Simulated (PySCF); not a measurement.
C2H9NO2Si2

Input

```
{"job": {"kind": "nmr", "xc": "PBE0", "basis": "pcSseg-1"}, "charge": 0, "multiplicity": 1}
C      2.434156    -0.245862    -0.042638
C      1.695756    -0.649199     0.976595
O      0.362105    -0.775318     0.999525
Si    -0.790049    -0.350395    -0.098255
N     -2.153919    -0.926142     0.796265
O     -0.704306    -1.199541    -1.488580
Si    -0.641595     1.823153    -0.821172
H      1.994624     0.025860    -0.985659
H      3.502250    -0.183729     0.045315
H      2.139777    -0.932301     1.925676
H     -3.063624    -0.803218     0.385067
H     -2.194704    -0.718750     1.780026
H     -0.752884    -2.153852    -1.480855
H      0.087481     2.676488     0.129865
H      0.045038     1.983915    -2.108483
H     -1.967705     2.437834    -0.982609
```

Launched as:

```sh
OMP_NUM_THREADS=1 python probes_run.py task.json out
```

Geometry: GFN2-xTB.

Method: PBE0/pcSseg-1, SCF density, gas phase, non-relativistic in PySCF.

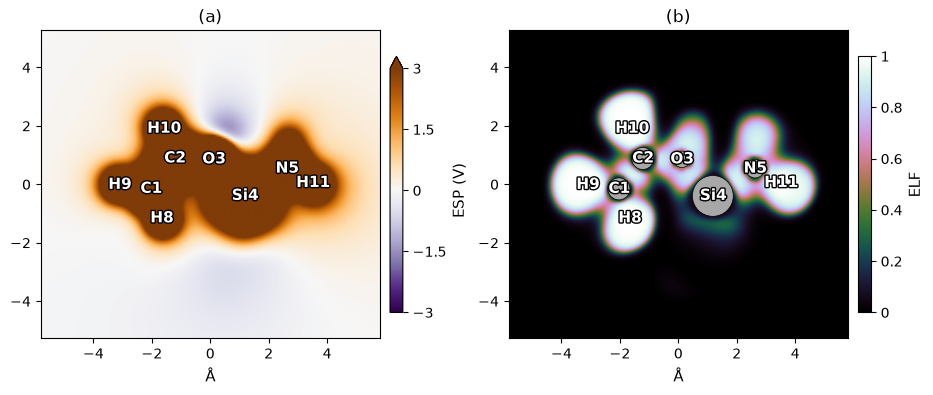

Figure 1. (a) electrostatic potential; (b) ELF on the plane of atoms C1, C2 and O3. Grey discs cover the atomic cores in the ELF map.

**Interpret the plot.**

The section cuts through C, O, Si, N and H sites. C–C (1.32 Å): the ELF peaks at about 0.90 between the atoms; a multiple bond. C–O (1.34 Å): the ELF peaks at about 0.90 between the atoms; a shared but strongly polarised pair. Si–O (1.65 Å): the ELF peaks at about 0.85 between the atoms, as expected for a shared but strongly polarised pair. Si–N (1.73 Å): the ELF peaks at about 0.90 between the atoms; a shared but strongly polarised pair. N–H (1.01 Å): the ELF climbs to about 1 towards the hydrogen, as it does in any bond to H: a covalent bond by its length. The ELF also peaks beside O3, away from the bonds: lone-pair regions. In this plane, outside the dense part of the molecule, the potential is most negative (−1.4 V) near O3.

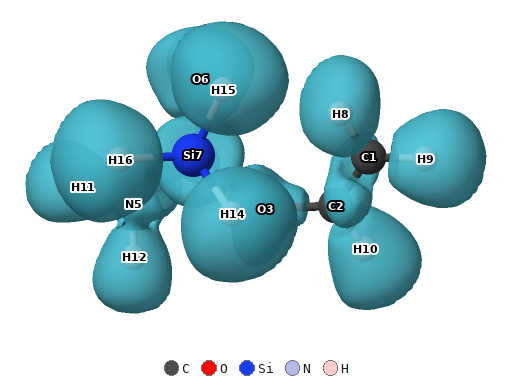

Figure 2. Isosurface of the electron localisation function at 0.75 (cyan), seen from one side. Core shells and regions of very low density are left out.

**Identify the bonds, lone pairs and shells in this picture.**

The ELF exceeds this value in one region between bonded C–C atoms (shared pairs), one region between bonded Si–Si atoms (shared pairs), six regions around hydrogen nuclei, one region on O in which the atom's valence shell and bonds are merged, one joined region spread over several atoms (H, N), in which their bonds and any lone pairs are merged and one joined region spread over several atoms (H, O), in which their bonds and any lone pairs are merged.

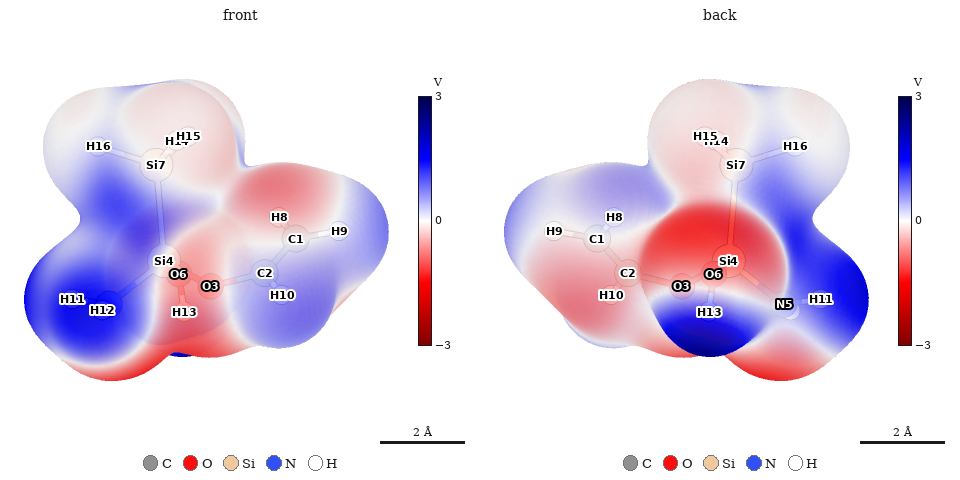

Figure 3. The molecular electrostatic potential painted on the density surface at 0.002 e/bohr³, seen from the front and from behind; red is negative and blue positive.

**Which sites attract a positive test charge, and which a negative one?**

A positive charge is drawn to the negative regions and a negative charge to the positive ones. The most negative region (about −1.3 V) lies over N5 and O6, the most positive (about +2.4 V) over H13.

The PBE0/pcSseg-1 NMR shielding run behind this (16 atoms in its input) took 32 s (wall time) on one thread of Arm Neoverse V1, with a peak memory of 0.82 GiB. The host was shared, so the time is rough.
